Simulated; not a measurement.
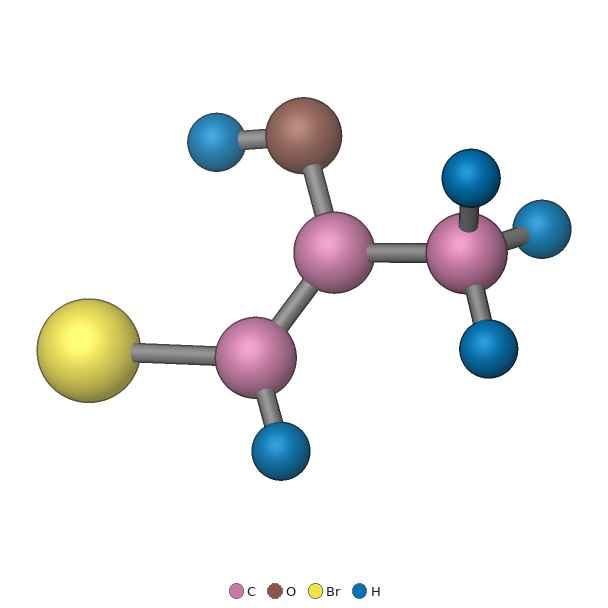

The picture shows the input geometry.

Input:

```yaml
crystal:
  periodic: [false, false, false]
  atoms:
    - {symbol: C, position_ang: [-0.740354, -0.459443, 1.033233]}
    - {symbol: C, position_ang: [0.146370, 0.181382, 0.027783]}
    - {symbol: O, position_ang: [0.807815, 1.243300, 0.518478]}
    - {symbol: C, position_ang: [0.261571, -0.263103, -1.223898]}
    - {symbol: Br, position_ang: [1.404907, 0.594546, -2.453169]}
    - {symbol: H, position_ang: [-1.474463, 0.263854, 1.397375]}
    - {symbol: H, position_ang: [-0.150981, -0.792135, 1.891511]}
    - {symbol: H, position_ang: [-1.263518, -1.314266, 0.607751]}
    - {symbol: H, position_ang: [1.363497, 1.609846, -0.185413]}
    - {symbol: H, position_ang: [-0.271744, -1.115281, -1.610749]}
basis:
  gaussian: {orbitals: "6-31G*"}
hamiltonian: {xc: {name: PBE}}
md: {timestep: 0.5 fs, n_steps: 50, ensemble: nvt_nose_hoover, temperature: 700, initial_velocities: maxwell_boltzmann, seed: 121}
```

Command:

```sh
dft run in.yaml --threads 4 --pin off --events-out ev --progress --plain --max-ram 10444MiB
```

Result (its end):

```
mean field -75259.92616462 eV, -2765.7512735398 hartree, gradient 1.5e-5 eV, S^2 0.000000; 1 other end points of the search recorded, 0 dependent functions left out
the calculation of the forces begins
reference -75259.92619087 eV, -2765.7512745045 hartree; 33, 33 occupied and 72, 72 virtual orbitals, 1206 factors
md step    50: t =    25.00 fs  T =   359.5 K  F+E_penalty+E_count = -75259.92616462 eV  E_kin = 0.371754 eV  conserved = -75259.56368736 eV  (51 SCF iters)
Total energy: -75259.92619087 eV, -2765.7512745045 hartree
Atom 0 at    -0.698133    -0.569316     1.081658 Å, force    -1.215671     1.791387    -0.336950 eV/Å
Atom 1 at     0.110029     0.253716     0.028573 Å, force    -0.228307     0.236903     3.029688 eV/Å
Atom 2 at     0.749523     1.287141     0.696654 Å, force     0.429782     1.065779    -1.389094 eV/Å
Atom 3 at     0.180632    -0.139857    -1.229321 Å, force     0.613684     0.121123    -1.240572 eV/Å
Atom 4 at     1.432002     0.569176    -2.501850 Å, force    -0.273799     0.142972     0.121868 eV/Å
Atom 5 at    -1.461290     0.141417     1.578791 Å, force     0.893528    -0.755242    -0.567427 eV/Å
Atom 6 at    -0.045603    -0.899810     1.903551 Å, force     0.135569    -0.256329    -0.190153 eV/Å
Atom 7 at    -1.307390    -1.390170     0.635720 Å, force     0.611387     0.182814     0.145971 eV/Å
Atom 8 at     1.120513     2.039110     0.079496 Å, force    -0.805063    -2.034782     0.784130 eV/Å
Atom 9 at    -0.431660    -0.944525    -1.587941 Å, force    -0.161108    -0.494623    -0.357461 eV/Å
Dipole moment:    -0.194350     0.003516     0.164330 e Å
```

The calculation finished and met its thresholds.

The run behind this (10 atoms in its input) took 65 s (wall time) on 4 threads of Arm Neoverse V1. The host was shared, and the program was a development build.
